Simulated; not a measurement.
**Nudged elastic band of SnH₂Cl₄O**

System: SnH₂Cl₄O.
Method: RKS PBE/def2-SVP.

It belongs to a series of runs on one base structure; here: band between the two ends.

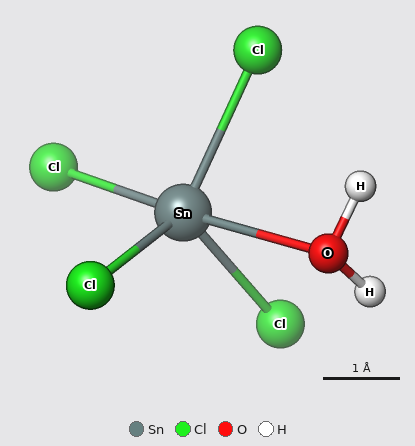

Fig. 1: The structure as given in the input (ball-and-stick view, seen at a tilt). Sticks mark near contacts.

## The input
```yaml
crystal:
  periodic: [false, false, false]
  atoms:
    - { symbol: Sn, position_ang: [-0.044481, 0.086313, 0.029432] }
    - { symbol: Cl, position_ang: [0.267769, 0.016375, 2.395593] }
    - { symbol: Cl, position_ang: [2.205035, -0.061937, -0.682071] }
    - { symbol: Cl, position_ang: [-0.726139, 2.127409, -0.914169] }
    - { symbol: Cl, position_ang: [-0.914837, -1.917617, -0.93307] }
    - { symbol: O, position_ang: [-2.343178, 0.043952, 0.869425] }
    - { symbol: H, position_ang: [-2.620885, -0.84291, 0.549225] }
    - { symbol: H, position_ang: [-2.166884, -0.081284, 1.828235] }
basis:
  gaussian: { orbitals: def2-SVP }
hamiltonian:
  xc: pbe
neb:
  order_check: false
  images: 7
  f_tol: 0.05
  max_iterations: 60
  final_atoms:
    - { symbol: Sn, position_ang: [-0.47102003, -0.08103428, -0.39708007] }
    - { symbol: Cl, position_ang: [-0.30466713, 1.12511916, 2.70172734] }
    - { symbol: Cl, position_ang: [1.7173714, -0.75714932, 0.08327557] }
    - { symbol: Cl, position_ang: [-0.63710059, 2.18141226, -0.96488172] }
    - { symbol: Cl, position_ang: [-1.19039484, -1.34097538, -2.25920303] }
    - { symbol: O, position_ang: [-1.82406584, -0.64541187, 0.98532712] }
    - { symbol: H, position_ang: [-2.395428, -1.35615122, 0.62622752] }
    - { symbol: H, position_ang: [-1.23829497, 0.24449166, 2.36720725] }
  initial_path:
    images:
      - { positions_ang: [[-0.044481, 0.086313, 0.029432], [0.267769, 0.016375, 2.395593], [2.205035, -0.061937, -0.682071], [-0.726139, 2.127409, -0.914169], [-0.914837, -1.917617, -0.93307], [-2.343178, 0.043952, 0.869425], [-2.620885, -0.84291, 0.549225], [-2.166884, -0.081284, 1.828235]] }
      - { positions_ang: [[-0.03197226, 0.06394252, 0.02476799], [0.19288235, 0.01139393, 2.48932561], [2.22597172, -0.0495263, -0.70178153], [-0.82225186, 2.08759136, -0.88728276], [-0.96776929, -1.92947001, -0.90164806], [-2.29452618, 0.03432623, 0.82564454], [-2.63777542, -0.78767047, 0.4408091], [-2.00815905, -0.06028626, 1.8527651]] }
      - { positions_ang: [[-0.01946352, 0.04157203, 0.02010398], [0.11799569, 0.00641286, 2.58305823], [2.24690843, -0.03711559, -0.72149206], [-0.91836471, 2.04777372, -0.86039652], [-1.02070157, -1.94132302, -0.87022611], [-2.24587437, 0.02470046, 0.78186407], [-2.65466585, -0.73243093, 0.33239321], [-1.84943411, -0.03928851, 1.8772952]] }
      - { positions_ang: [[-0.00695478, 0.01920155, 0.01543997], [0.04310904, 0.00143178, 2.67679084], [2.26784515, -0.02470489, -0.74120258], [-1.01447757, 2.00795608, -0.83351029], [-1.07363386, -1.95317603, -0.83880417], [-2.19722255, 0.01507469, 0.73808361], [-2.67155627, -0.6771914, 0.22397731], [-1.69070916, -0.01829077, 1.9018253]] }
      - { positions_ang: [[0.00555395, -0.00316894, 0.01077597], [-0.03177761, -0.00354929, 2.77052346], [2.28878187, -0.01229419, -0.76091311], [-1.11059042, 1.96813844, -0.80662405], [-1.12656614, -1.96502905, -0.80738222], [-2.14857073, 0.00544892, 0.69430315], [-2.6884467, -0.62195186, 0.11556142], [-1.53198421, 0.00270697, 1.9263554]] }
      - { positions_ang: [[-0.11358954, -0.02263527, -0.09118804], [-0.09999999, 0.27861782, 2.75332443], [2.14592925, -0.19850797, -0.54986594], [-0.99221797, 2.02145689, -0.84618846], [-1.14252332, -1.80901563, -1.17033743], [-2.06744451, -0.15726628, 0.76705914], [-2.61519202, -0.8055017, 0.24322794], [-1.4585619, 0.06315314, 2.03656836]] }
      - { positions_ang: [[-0.23273304, -0.04210161, -0.19315205], [-0.16822237, 0.56078494, 2.7361254], [2.00307664, -0.38472175, -0.33881877], [-0.87384551, 2.07477535, -0.88575288], [-1.15848049, -1.65300221, -1.53329263], [-1.98631829, -0.31998148, 0.83981514], [-2.54193735, -0.98905154, 0.37089447], [-1.38513959, 0.12359931, 2.14678133]] }
      - { positions_ang: [[-0.35187653, -0.06156794, -0.29511606], [-0.23644475, 0.84295205, 2.71892637], [1.86022402, -0.57093554, -0.1277716], [-0.75547305, 2.1280938, -0.9253173], [-1.17443767, -1.4969888, -1.89624783], [-1.90519206, -0.48269667, 0.91257113], [-2.46868267, -1.17260138, 0.498561], [-1.31171728, 0.18404549, 2.25699429]] }
      - { positions_ang: [[-0.47102003, -0.08103428, -0.39708007], [-0.30466713, 1.12511916, 2.70172734], [1.7173714, -0.75714932, 0.08327557], [-0.63710059, 2.18141226, -0.96488172], [-1.19039484, -1.34097538, -2.25920303], [-1.82406584, -0.64541187, 0.98532712], [-2.395428, -1.35615122, 0.62622752], [-1.23829497, 0.24449166, 2.36720725]] }
```

Run on 4 threads of Intel Xeon (Granite Rapids), 32 GiB of memory available, shared host.

Launched with:
```bash
dft run input.yaml --threads 4 --pin off --max-ram 5120MiB --backend cpu --events-out ev --progress --plain --runs-dir out
```

## The program's output
```
Engine: dft, x86_64-unknown-linux-gnu
Functional definition: PBE
  parameter kappa = 0.804
  parameter beta = 0.06672455060314922
  exchange = pbe_x(kappa = kappa, mu = beta*pi^2/3)
  correlation = pbe_c(beta = beta)
1330 factors; their error is unknown
mean field evaluation 1: about -57961.3769 eV, gradient 5.2e1 eV
mean field evaluation 2: about -57919.9774 eV, gradient 1.3e2 eV
mean field evaluation 4: about -57966.2281 eV, gradient 1.1e1 eV
mean field evaluation 8: about -57966.5531 eV, gradient 2.6e-1 eV
mean field evaluation 16: about -57966.4937 eV, gradient 9.5e-5 eV
mean field -57966.49371846 eV, -2130.2293530529 hartree, gradient 1.7e-5 eV, S^2 0.000000; 0 other end points of the search recorded, 0 dependent functions left out
the calculation of the forces begins
reference -57966.49375600 eV, -2130.2293544325 hartree; 50, 50 occupied and 72, 72 virtual orbitals, 1330 factors
1330 factors; their error is unknown
mean field evaluation 32: about -57965.6112 eV, gradient 8.0e-4 eV
mean field -57965.61116000 eV, -2130.1969196274 hartree, gradient 3.6e-5 eV, S^2 0.000000; 0 other end points of the search recorded, 0 dependent functions left out
[... from here on the field's lines of each further geometry are left out, up to the last ...]
NEB iter   1: max|band force component| = 3.240e0 eV/Å  barrier→ = 2.5584 eV  barrier← = 1.6758 eV  Δτ_max = 0.2000 Å  (267 SCF iters)
NEB iter   2: max|band force component| = 2.197e0 eV/Å  barrier→ = 1.4060 eV  barrier← = 0.5234 eV  Δτ_max = 0.1977 Å  (223 SCF iters)
NEB iter   3: max|band force component| = 1.545e0 eV/Å  barrier→ = 1.0031 eV  barrier← = 0.1205 eV  Δτ_max = 0.1960 Å  (206 SCF iters)
NEB iter   4: max|band force component| = 1.145e0 eV/Å  barrier→ = 0.9701 eV  barrier← = 0.0875 eV  Δτ_max = 0.1965 Å  (195 SCF iters)
NEB iter   5: max|band force component| = 1.216e0 eV/Å  barrier→ = 0.9581 eV  barrier← = 0.0756 eV  Δτ_max = 0.0996 Å  (197 SCF iters)
NEB iter   6: max|band force component| = 8.100e-1 eV/Å  barrier→ = 0.9378 eV  barrier← = 0.0552 eV  Δτ_max = 0.1984 Å  (190 SCF iters)
NEB iter   7: max|band force component| = 1.674e0 eV/Å  barrier→ = 0.9146 eV  barrier← = 0.0320 eV  Δτ_max = 0.0997 Å  (204 SCF iters)
NEB iter   8: max|band force component| = 5.471e-1 eV/Å  barrier→ = 0.9107 eV  barrier← = 0.0282 eV  Δτ_max = 0.1954 Å  (188 SCF iters)
NEB iter   9: max|band force component| = 7.092e-1 eV/Å  barrier→ = 0.9041 eV  barrier← = 0.0215 eV  Δτ_max = 0.1010 Å  (191 SCF iters)
NEB iter  10: max|band force component| = 3.638e-1 eV/Å  barrier→ = 0.9029 eV  barrier← = 0.0203 eV  CI = image 7  Δτ_max = 0.1000 Å  (186 SCF iters)
NEB iter  11: max|band force component| = 3.500e-1 eV/Å  barrier→ = 0.9111 eV  barrier← = 0.0285 eV  CI = image 7  Δτ_max = 0.0532 Å  (188 SCF iters)
NEB iter  12: max|band force component| = 2.239e-1 eV/Å  barrier→ = 0.9119 eV  barrier← = 0.0293 eV  CI = image 7  Δτ_max = 0.0423 Å  (178 SCF iters)
NEB iter  13: max|band force component| = 6.361e-2 eV/Å  barrier→ = 0.9108 eV  barrier← = 0.0282 eV  CI = image 7  Δτ_max = 0.0181 Å  (180 SCF iters)
NEB iter  14: max|band force component| = 3.558e-2 eV/Å  barrier→ = 0.9096 eV  barrier← = 0.0270 eV  CI = image 7  Δτ_max = 0.0201 Å  (343 SCF iters)
NEB iter  15: max|band force component| = 7.121e-2 eV/Å  barrier→ = 0.9090 eV  barrier← = 0.0264 eV  CI = image 7  Δτ_max = 0.0253 Å  (27 SCF iters)
NEB iter  16: max|band force component| = 8.297e-2 eV/Å  barrier→ = 0.9090 eV  barrier← = 0.0264 eV  CI = image 7  Δτ_max = 0.0110 Å  (177 SCF iters)
the calculation of the forces begins
reference -57965.86056979 eV, -2130.2060852683 hartree; 50, 50 occupied and 72, 72 virtual orbitals, 1330 factors
1330 factors; their error is unknown
mean field evaluation 1088: about -57965.5851 eV, gradient 1.2e-4 eV
mean field -57965.58505445 eV, -2130.1959602662 hartree, gradient 1.6e-5 eV, S^2 0.000000; 1 other end points of the search recorded, 0 dependent functions left out
the calculation of the forces begins
reference -57965.58509158 eV, -2130.1959616307 hartree; 50, 50 occupied and 72, 72 virtual orbitals, 1330 factors
NEB iter  17: max|band force component| = 3.106e-2 eV/Å  barrier→ = 0.9087 eV  barrier← = 0.0261 eV  CI = image 7  Δτ_max = 0.0000 Å  (374 SCF iters)
```

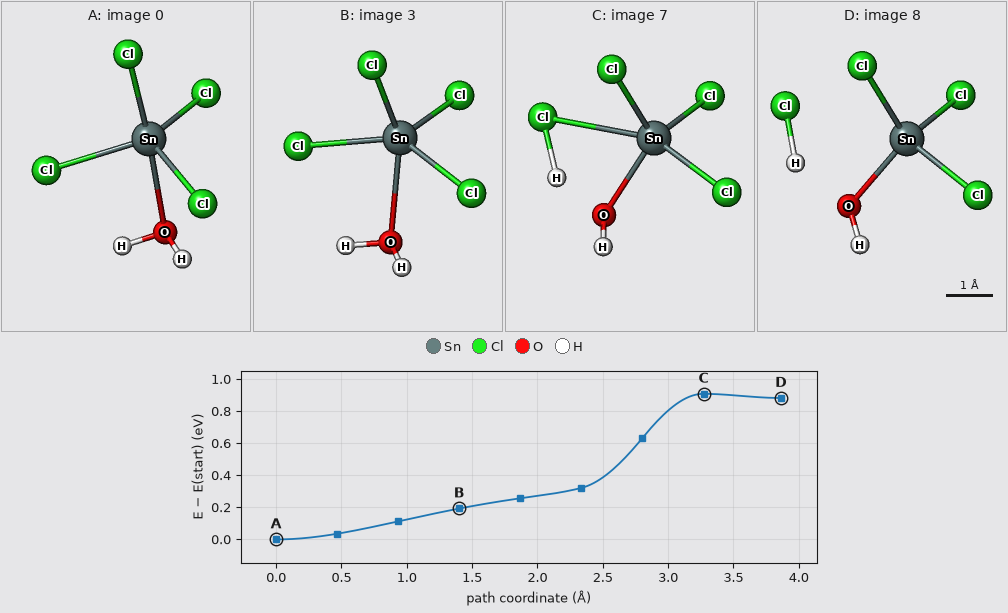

Fig. 2: Images of the last band (counted from 0; ball-and-stick, seen at a tilt) above the energy along the path; the line is a cubic interpolation that uses the forces. The highest image is number 7, 0.909 eV above the start and 0.026 eV above the end (the climbing image); the end lies 0.883 eV above the start. The path is 3.86 Å long. The band converged in 17 iterations.

```
Total energy: -57965.58509158 eV, -2130.1959616307 hartree
Atom 0 at    -0.440320     0.044412    -0.273765 Å, force    -0.001476     0.003658     0.007090 eV/Å
Atom 1 at    -0.285782     1.008689     2.456924 Å, force    -0.010097    -0.006422    -0.005220 eV/Å
Atom 2 at     1.724508    -0.789464     0.093061 Å, force    -0.000088     0.000369    -0.001534 eV/Å
Atom 3 at    -0.620651     2.265909    -0.987439 Å, force     0.001594     0.000042    -0.000741 eV/Å
Atom 4 at    -1.184235    -1.261825    -2.103204 Å, force    -0.000689    -0.002330     0.000013 eV/Å
Atom 5 at    -1.963061    -0.534593     0.998989 Å, force     0.004007     0.003552    -0.000929 eV/Å
Atom 6 at    -2.260577    -1.457312     0.853376 Å, force    -0.003532    -0.003318    -0.001938 eV/Å
Atom 7 at    -1.313482     0.094485     2.104657 Å, force     0.010282     0.004449     0.003259 eV/Å
Dipole moment:    -0.274586    -0.338839     0.178154 e Å
this run last wrote the band of iteration 17 to [file]; this run last wrote the band within `neb.f_tol` of iteration 14 to [file]
```

## The last band as extended XYZ (Å, eV, eV/Å)
```
8
Properties=species:S:1:pos:R:3:forces:R:3 image=0 energy=-57966.49372
Sn   -0.0445    0.0863    0.0294   -0.0071   0.0102  -0.0053
Cl    0.2678    0.0164    2.3956   -0.0065   0.0026   0.0149
Cl    2.2050   -0.0619   -0.6821    0.0263   0.0000  -0.0102
Cl   -0.7261    2.1274   -0.9142    0.0002   0.0071  -0.0034
Cl   -0.9148   -1.9176   -0.9331   -0.0102  -0.0122  -0.0046
O    -2.3432    0.0440    0.8694    0.0083  -0.0174   0.0098
H    -2.6209   -0.8429    0.5492   -0.0148  -0.0091  -0.0299
H    -2.1669   -0.0813    1.8282    0.0039   0.0187   0.0286
8
Properties=species:S:1:pos:R:3:forces:R:3 image=1 energy=-57966.45826
Sn   -0.0733    0.1175    0.0149    0.0037  -0.0143   0.0021
Cl    0.2337    0.2708    2.3881    0.0126  -0.0675   0.0087
Cl    2.1918   -0.2342   -0.5744    0.0116   0.0500  -0.0341
Cl   -0.6791    2.1634   -0.9609   -0.0165  -0.0125   0.0129
Cl   -1.0026   -1.7769   -1.1195    0.0260  -0.0475   0.0514
O    -2.3259   -0.0579    0.9176   -0.0103   0.0347  -0.0089
H    -2.5739   -0.9565    0.6032   -0.0110   0.0361  -0.0188
H    -2.1143   -0.1559    1.8737   -0.0159   0.0209  -0.0134
8
Properties=species:S:1:pos:R:3:forces:R:3 image=2 energy=-57966.38112
Sn   -0.1047    0.1509   -0.0033    0.0048  -0.0206   0.0036
Cl    0.1955    0.5248    2.3554    0.0206  -0.0806   0.0166
Cl    2.1545   -0.3921   -0.4601    0.0250   0.0642  -0.0477
Cl   -0.6379    2.1974   -1.0174   -0.0238  -0.0182   0.0182
Cl   -1.0736   -1.6296   -1.2895    0.0328  -0.0665   0.0584
O    -2.2948   -0.1718    0.9652   -0.0169   0.0499  -0.0055
H    -2.5224   -1.0824    0.6723   -0.0164   0.0497  -0.0295
H    -2.0602   -0.2271    1.9199   -0.0261   0.0220  -0.0140
8
Properties=species:S:1:pos:R:3:forces:R:3 image=3 energy=-57966.30076
Sn   -0.1424    0.1899   -0.0291    0.0036  -0.0188  -0.0028
Cl    0.1386    0.7617    2.3010    0.0269  -0.0585   0.0227
Cl    2.0919   -0.5305   -0.3424    0.0344   0.0548  -0.0452
Cl   -0.6056    2.2378   -1.0779   -0.0202  -0.0169   0.0145
Cl   -1.1362   -1.4781   -1.4440    0.0265  -0.0582   0.0487
O    -2.2439   -0.2969    1.0126   -0.0184   0.0451  -0.0014
H    -2.4553   -1.2217    0.7580   -0.0208   0.0455  -0.0333
H    -1.9906   -0.2919    1.9644   -0.0321   0.0069  -0.0033
8
Properties=species:S:1:pos:R:3:forces:R:3 image=4 energy=-57966.23705
Sn   -0.1893    0.2283   -0.0664    0.0208  -0.0096   0.0088
Cl    0.0505    0.9578    2.2361    0.0392  -0.0161   0.0188
Cl    2.0014   -0.6598   -0.2128    0.0261   0.0448  -0.0377
Cl   -0.5791    2.2857   -1.1338   -0.0020  -0.0088  -0.0010
Cl   -1.1880   -1.3297   -1.5938    0.0027  -0.0331   0.0510
O    -2.1765   -0.4208    1.0518   -0.0195   0.0139  -0.0020
H    -2.3655   -1.3654    0.8678   -0.0257   0.0302  -0.0273
H    -1.8973   -0.3258    1.9937   -0.0414  -0.0213  -0.0106
8
Properties=species:S:1:pos:R:3:forces:R:3 image=5 energy=-57966.17216
Sn   -0.2461    0.2314   -0.1141    0.0508   0.0531   0.0426
Cl   -0.0749    1.0688    2.1963    0.0850   0.0255  -0.0470
Cl    1.8794   -0.8004   -0.0364    0.0537   0.0204  -0.0546
Cl   -0.5743    2.3183   -1.1469    0.0339   0.0172  -0.0401
Cl   -1.1954   -1.2166   -1.7696   -0.0094   0.0137   0.1102
O    -2.1101   -0.5016    1.0556   -0.0618  -0.0378  -0.0165
H    -2.2665   -1.4669    1.0026   -0.0220  -0.0166  -0.0149
H    -1.7557   -0.2627    1.9550   -0.1303  -0.0756   0.0203
8
Properties=species:S:1:pos:R:3:forces:R:3 image=6 energy=-57965.86053
Sn   -0.3458    0.1462   -0.1887    0.2325   0.2611   0.2190
Cl   -0.2062    1.0272    2.3070    0.1933   0.0022  -0.3274
Cl    1.7812   -0.8159    0.0675    0.1249  -0.0748  -0.0656
Cl   -0.6326    2.2990   -1.0553   -0.0034   0.1059  -0.1115
Cl   -1.1747   -1.2308   -1.9696    0.0186   0.1275   0.2947
O    -2.0109   -0.4985    1.0519   -0.1087   0.0503   0.1373
H    -2.2373   -1.4514    0.9919    0.0283   0.0142   0.2708
H    -1.5174   -0.1054    1.9380   -0.4854  -0.4863  -0.4172
8
Properties=species:S:1:pos:R:3:forces:R:3 image=7 energy=-57965.58505
Sn   -0.4403    0.0444   -0.2738   -0.0015   0.0037   0.0071
Cl   -0.2858    1.0087    2.4569   -0.0101  -0.0064  -0.0052
Cl    1.7245   -0.7895    0.0931   -0.0001   0.0004  -0.0015
Cl   -0.6207    2.2659   -0.9874    0.0016   0.0000  -0.0007
Cl   -1.1842   -1.2618   -2.1032   -0.0007  -0.0023   0.0000
O    -1.9631   -0.5346    0.9990    0.0040   0.0036  -0.0009
H    -2.2606   -1.4573    0.8534   -0.0035  -0.0033  -0.0019
H    -1.3135    0.0945    2.1047    0.0103   0.0044   0.0033
8
Properties=species:S:1:pos:R:3:forces:R:3 image=8 energy=-57965.61116
Sn   -0.4710   -0.0810   -0.3971   -0.0031   0.0001  -0.0010
Cl   -0.3047    1.1251    2.7017    0.0010   0.0006  -0.0003
Cl    1.7174   -0.7571    0.0833   -0.0002   0.0002   0.0001
Cl   -0.6371    2.1814   -0.9649    0.0006  -0.0009  -0.0005
Cl   -1.1904   -1.3410   -2.2592    0.0018   0.0010   0.0018
O    -1.8241   -0.6454    0.9853   -0.0100  -0.0098  -0.0073
H    -2.3954   -1.3562    0.6262    0.0102   0.0117   0.0070
H    -1.2383    0.2445    2.3672   -0.0004  -0.0027   0.0004
```

## Results in brief

- outcome: converged
- barrier, forward: 0.909 eV
- barrier, backward: 0.026 eV
- wall time: 99 s (CPU time 5.9 min)
- peak memory: 0.21 GiB

## Notes

The order of the saddle point was not checked.
